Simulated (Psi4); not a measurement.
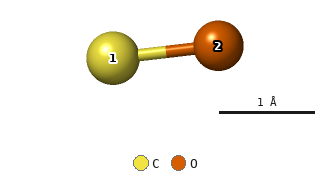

Fig. 1: The input geometry (ball-and-stick view, seen at an oblique angle; atoms are numbered from 1 in the order of the input). Bond lengths as drawn: C–O 1.12 Å.

**Molecular dynamics, with input and output: CO (part 1 of 2)**

CO, computed with PBE0/cc-pVTZ, RKS (Psi4 1.11).

The geometry comes from this level: PBE0-D4/def2-TZVP.

### The input (run.py)
```python
import numpy as np
from ase.calculators.psi4 import Psi4
from ase import Atoms
from ase import units
from ase.md.velocitydistribution import MaxwellBoltzmannDistribution, Stationary
from ase.md.verlet import VelocityVerlet

mol = Atoms(['C', 'O'], positions=[
    [0.479900, -0.155100, 0.247200],
    [-0.479900, 0.155100, -0.247200],
])
calc = Psi4(atoms=mol, method='pbe0', basis='cc-pVTZ', memory='1600MB', num_threads=1, charge=0, multiplicity=1, label='psi4-calc', reference='rks')
mol.calc = calc

MaxwellBoltzmannDistribution(mol, temperature_K=1000.0, rng=np.random.default_rng(937))
Stationary(mol)
dyn = VelocityVerlet(mol, 0.5 * units.fs)
def show():
    ep, ek = mol.get_potential_energy(), mol.get_kinetic_energy()
    print(f'step {dyn.nsteps:3d}  Epot {ep:14.6f}  Ekin {ek:9.6f}  Etot {ep + ek:14.6f} eV  T {mol.get_temperature():7.1f} K')
dyn.attach(show)
dyn.run(40)
```

Launch command:
```bash
python run.py
```

### Log
```
gradient() will perform analytic gradient computation.

   => Loading Basis Set <=

    Name: CC-PVTZ
    Role: ORBITAL
    Keyword: BASIS

         ---------------------------------------------------------
                                   SCF
                              RKS Reference
                        1 Threads,   1525 MiB Core
         ---------------------------------------------------------

  ==> Geometry <==

    Molecular point group: c1
    Full point group: C_inf_v

    Geometry (in Angstrom), charge = 0, multiplicity = 1:

       Center              X                  Y                   Z               Mass
    ------------   -----------------  -----------------  -----------------  -----------------
         C            0.631944751745     0.085481482515    -0.013343405811    12.000000000000
         O           -0.474109252928    -0.064131495202     0.010010736133    15.994914619570

  Running in c1 symmetry.

  Rotational constants: A = ************  B =      1.97285  C =      1.97285 [cm^-1]
  Rotational constants: A = ************  B =  59144.70013  C =  59144.70013 [MHz]
  Nuclear repulsion =   22.752739788290004

  Charge       = 0
  Multiplicity = 1
  Electrons    = 14
  Nalpha       = 7
  Nbeta        = 7

  ==> Algorithm <==

  SCF Algorithm Type is DF.
  DIIS enabled.
  MOM disabled.
  Fractional occupation disabled.
  Guess Type is SAD.
  Energy threshold   = 1.00e-08
  Density threshold  = 1.00e-08
  Integral threshold = 1.00e-12

  ==> Primary Basis <==

  Basis Set: CC-PVTZ
    Blend: CC-PVTZ
    Number of shells: 20
    Number of basis functions: 60
    Number of Cartesian functions: 70
    Spherical Harmonics?: true
    Max angular momentum: 3

  ==> DFT Potential <==

   => LibXC <=

    Version 7.1.2

   => Composite Functional: PBE0 <=

    PBE0 Hyb-GGA Exchange-Correlation Functional

    Deriv               =              1
    GGA                 =           TRUE
    Meta                =          FALSE

    Exchange Hybrid     =           TRUE
    MP2 Hybrid          =          FALSE

   => Exchange Functionals <=

    0.7500   Perdew, Burke & Ernzerhof

   => Exact (HF) Exchange <=

    0.2500               HF

   => Correlation Functionals <=

    1.0000   Perdew, Burke & Ernzerhof

   => LibXC Density Thresholds  <==

    XC_HYB_GGA_XC_PBEH:  1.00E-15

   => Molecular Quadrature <=

    Radial Scheme          =       TREUTLER
    Pruning Scheme         =           NONE
    Nuclear Scheme         =       TREUTLER

    Blocking Scheme        =         OCTREE
    BS radius alpha        =              1
    Pruning alpha          =              1
    Radial Points          =             75
    Spherical Points       =            302
    Total Points           =          43309
    Total Blocks           =            402
    Max Points             =            256
    Max Functions          =             60
    Weights Tolerance      =       1.00E-15

   => Loading Basis Set <=

    Name: (CC-PVTZ AUX)
    Role: JKFIT
    Keyword: DF_BASIS_SCF

  ==> Integral Setup <==

  DFHelper Memory: AOs need 0.005 GiB; user supplied 1.046 GiB.
  SCF_SUBTYPE=INCORE selected. In-core MEM_DF algorithm will be used.
  Using in-core AOs.

  ==> MemDFJK: Density-Fitted J/K Matrices <==

    J tasked:                   Yes
    K tasked:                   Yes
    wK tasked:                   No
    Memory [MiB]:              1070
    Algorithm:                 Core
    Schwarz Cutoff:           1E-12
    Mask sparsity (%):       0.0000
    Fitting Condition:        1E-10

   => Auxiliary Basis Set <=

  Basis Set: (CC-PVTZ AUX)
    Blend: CC-PVTZ-JKFIT
    Number of shells: 50
    Number of basis functions: 158
    Number of Cartesian functions: 192
    Spherical Harmonics?: true
    Max angular momentum: 4

  Cached 100.0% of DFT collocation blocks in 0.072 [GiB].

  Minimum eigenvalue in the overlap matrix is 2.9399144415E-03.
  Reciprocal condition number of the overlap matrix is 7.2863954127E-04.
    Using symmetric orthogonalization.

  ==> Pre-Iterations <==

  SCF Guess: Superposition of Atomic Densities via on-the-fly atomic UHF (no occupation information).

   -------------------------
    Irrep   Nso     Nmo
   -------------------------
     A         60      60
   -------------------------
    Total      60      60
   -------------------------

  ==> Iterations <==

                           Total Energy        Delta E     RMS |[F,P]|

   @DF-RKS iter SAD:  -112.70600062120509   -1.12706e+02   0.00000e+00
   @DF-RKS iter   1:  -113.17570811760632   -4.69707e-01   6.55801e-03 DIIS/ADIIS
   @DF-RKS iter   2:  -113.10947622242871    6.62319e-02   9.74067e-03 DIIS/ADIIS
   @DF-RKS iter   3:  -113.21794043189817   -1.08464e-01   2.22592e-03 DIIS/ADIIS
   @DF-RKS iter   4:  -113.22536666121302   -7.42623e-03   1.50659e-04 DIIS/ADIIS
   @DF-RKS iter   5:  -113.22539446778401   -2.78066e-05   2.84635e-05 DIIS
   @DF-RKS iter   6:  -113.22539560595297   -1.13817e-06   2.71828e-06 DIIS
   @DF-RKS iter   7:  -113.22539561520287   -9.24990e-09   8.06603e-08 DIIS
   @DF-RKS iter   8:  -113.22539561521207   -9.19442e-12   6.13704e-09 DIIS
  Energy and wave function converged.

  ==> Post-Iterations <==

   Electrons on quadrature grid:
      Ntotal   =   14.0000006793 ; deviation = 6.793e-07

    Orbital Energies [Eh]
    ---------------------

    Doubly Occupied:

       1A    -19.315281     2A    -10.338465     3A     -1.203190
       4A     -0.597618     5A     -0.497878     6A     -0.497878
       7A     -0.391198

    Virtual:

       8A     -0.016566     9A     -0.016566    10A      0.173860
      11A      0.304938    12A      0.304938    13A      0.319918
      14A      0.554934    15A      0.627229    16A      0.633575
      17A      0.633575    18A      0.643565    19A      0.643565
      20A      0.870776    21A      0.870776    22A      1.130622
      23A      1.342554    24A      1.510286    25A      1.510286
      26A      1.901573    27A      1.901573    28A      1.942710
      29A      2.000467    30A      2.000467    31A      2.469727
      32A      2.639810    33A      2.639810    34A      2.824407
      35A      2.824407    36A      2.946542    37A      2.946542
      38A      2.982121    39A      2.982121    40A      3.109298
      41A      3.255296    42A      3.255296    43A      3.403149
      44A      4.094889    45A      4.094889    46A      4.485973
      47A      5.086346    48A      5.086346    49A      5.504674
      50A      5.504675    51A      6.143062    52A      6.247503
      53A      6.247512    54A      6.281631    55A      6.281631
      56A      6.747213    57A      6.747213    58A      6.790338
      59A      7.052232    60A     12.426818

    Final Occupation by Irrep:
              A
    DOCC [     7 ]
    NA   [     7 ]
    NB   [     7 ]

  @DF-RKS Final Energy:  -113.22539561521207

   => Energetics <=

    Nuclear Repulsion Energy =             22.7527397882900040
    One-Electron Energy =                -198.8122749068820951
    Two-Electron Energy =                  73.2774161758886891
    DFT Exchange-Correlation Energy =     -10.4432766725086612
    Empirical Dispersion Energy =           0.0000000000000000
    VV10 Nonlocal Energy =                  0.0000000000000000
    Total Energy =                       -113.2253956152120651

Computation Completed

Properties will be evaluated at   0.000000,   0.000000,   0.000000 [a0]

Properties computed using the SCF density matrix

 Multipole Moments:

 ------------------------------------------------------------------------------------
     Multipole            Electronic (a.u.)      Nuclear  (a.u.)        Total (a.u.)
 ------------------------------------------------------------------------------------

 L = 1.  Multiply by 2.5417464519 to convert [e a0] to [Debye]
 Dipole X            :         -0.0655563           -0.0022781           -0.0678344
 Dipole Y            :         -0.0088676           -0.0003082           -0.0091758
 Dipole Z            :          0.0013842            0.0000481            0.0014323
 Magnitude           :                                                    0.0684672

 ------------------------------------------------------------------------------------

	total time  =          1 seconds =       0.02 minutes

         ------------------------------------------------------------
                                   SCF GRAD
         ------------------------------------------------------------

  ==> Geometry <==

    Molecular point group: c1
    Full point group: C_inf_v

    Geometry (in Angstrom), charge = 0, multiplicity = 1:

       Center              X                  Y                   Z               Mass
    ------------   -----------------  -----------------  -----------------  -----------------
         C            0.631944751745     0.085481482515    -0.013343405811    12.000000000000
         O           -0.474109252928    -0.064131495202     0.010010736133    15.994914619570

  Nuclear repulsion =   22.752739788290004

  ==> Basis Set <==

  Basis Set: CC-PVTZ
    Blend: CC-PVTZ
    Number of shells: 20
    Number of basis functions: 60
    Number of Cartesian functions: 70
    Spherical Harmonics?: true
    Max angular momentum: 3

  ==> DFJKGrad: Density-Fitted SCF Gradients <==

    Gradient:                    1
    J tasked:                  Yes
    K tasked:                  Yes
    wK tasked:                  No
    Integrals threads:           1
    Memory [MiB]:             1144
    Schwarz Cutoff:          1E-12
    Fitting Condition:       1E-10

   => Auxiliary Basis Set <=

  Basis Set: (CC-PVTZ AUX)
    Blend: CC-PVTZ-JKFIT
    Number of shells: 50
    Number of basis functions: 158
    Number of Cartesian functions: 192
    Spherical Harmonics?: true
    Max angular momentum: 4

  ==> DFT Potential <==

   => LibXC <=

    Version 7.1.2

   => Composite Functional: PBE0 <=

    PBE0 Hyb-GGA Exchange-Correlation Functional

    Deriv               =              1
    GGA                 =           TRUE
    Meta                =          FALSE

    Exchange Hybrid     =           TRUE
    MP2 Hybrid          =          FALSE

   => Exchange Functionals <=

    0.7500   Perdew, Burke & Ernzerhof

   => Exact (HF) Exchange <=

    0.2500               HF

   => Correlation Functionals <=

    1.0000   Perdew, Burke & Ernzerhof

   => LibXC Density Thresholds  <==

    XC_HYB_GGA_XC_PBEH:  1.00E-15

   => Molecular Quadrature <=

    Radial Scheme          =       TREUTLER
    Pruning Scheme         =           NONE
    Nuclear Scheme         =       TREUTLER

    Blocking Scheme        =         OCTREE
    BS radius alpha        =              1
    Pruning alpha          =              1
    Radial Points          =             75
    Spherical Points       =            302
    Total Points           =          43309
    Total Blocks           =            402
    Max Points             =            256
    Max Functions          =             60
    Weights Tolerance      =       1.00E-15

  -Total Gradient:
     Atom            X                  Y                   Z
    ------   -----------------  -----------------  -----------------
       1       -0.020850907871    -0.002820446743     0.000440263369
       2        0.020852103250     0.002820608438    -0.000440288609

	total time  =          0 seconds =       0.00 minutes
```

### Standard output
```
step   0  Epot   -3081.024291  Ekin  0.501511  Etot   -3080.522779 eV  T  1939.9 K
step   1  Epot   -3081.022175  Ekin  0.499455  Etot   -3080.522720 eV  T  1932.0 K
step   2  Epot   -3081.018098  Ekin  0.495460  Etot   -3080.522639 eV  T  1916.5 K
step   3  Epot   -3081.013232  Ekin  0.490682  Etot   -3080.522550 eV  T  1898.0 K
step   4  Epot   -3081.008864  Ekin  0.486390  Etot   -3080.522474 eV  T  1881.4 K
step   5  Epot   -3081.006116  Ekin  0.483690  Etot   -3080.522426 eV  T  1871.0 K
step   6  Epot   -3081.005690  Ekin  0.483271  Etot   -3080.522419 eV  T  1869.4 K
step   7  Epot   -3081.007692  Ekin  0.485238  Etot   -3080.522453 eV  T  1877.0 K
step   8  Epot   -3081.011614  Ekin  0.489092  Etot   -3080.522522 eV  T  1891.9 K
step   9  Epot   -3081.016452  Ekin  0.493844  Etot   -3080.522608 eV  T  1910.3 K
step  10  Epot   -3081.020943  Ekin  0.498249  Etot   -3080.522694 eV  T  1927.3 K
step  11  Epot   -3081.023846  Ekin  0.501084  Etot   -3080.522762 eV  T  1938.3 K
step  12  Epot   -3081.024201  Ekin  0.501399  Etot   -3080.522801 eV  T  1939.5 K
step  13  Epot   -3081.021509  Ekin  0.498703  Etot   -3080.522806 eV  T  1929.1 K
step  14  Epot   -3081.015808  Ekin  0.493029  Etot   -3080.522779 eV  T  1907.1 K
step  15  Epot   -3081.007636  Ekin  0.484910  Etot   -3080.522726 eV  T  1875.7 K
step  16  Epot   -3080.997927  Ekin  0.475269  Etot   -3080.522658 eV  T  1838.4 K
step  17  Epot   -3080.987849  Ekin  0.465263  Etot   -3080.522586 eV  T  1799.7 K
step  18  Epot   -3080.978625  Ekin  0.456106  Etot   -3080.522520 eV  T  1764.3 K
step  19  Epot   -3080.971375  Ekin  0.448907  Etot   -3080.522468 eV  T  1736.5 K
step  20  Epot   -3080.966970  Ekin  0.444534  Etot   -3080.522436 eV  T  1719.5 K
step  21  Epot   -3080.965937  Ekin  0.443509  Etot   -3080.522429 eV  T  1715.6 K
step  22  Epot   -3080.968400  Ekin  0.445953  Etot   -3080.522446 eV  T  1725.0 K
step  23  Epot   -3080.974064  Ekin  0.451577  Etot   -3080.522487 eV  T  1746.8 K
step  24  Epot   -3080.982250  Ekin  0.459705  Etot   -3080.522546 eV  T  1778.2 K
step  25  Epot   -3080.991972  Ekin  0.469356  Etot   -3080.522616 eV  T  1815.6 K
step  26  Epot   -3081.002047  Ekin  0.479359  Etot   -3080.522688 eV  T  1854.2 K
step  27  Epot   -3081.011253  Ekin  0.488503  Etot   -3080.522750 eV  T  1889.6 K
```

Cost: the Psi4 run behind this (2 atoms in its input) took 46 s (wall time) on one thread of AMD EPYC 9R45 (Zen 5). The host was shared with other jobs, which can slow a run.
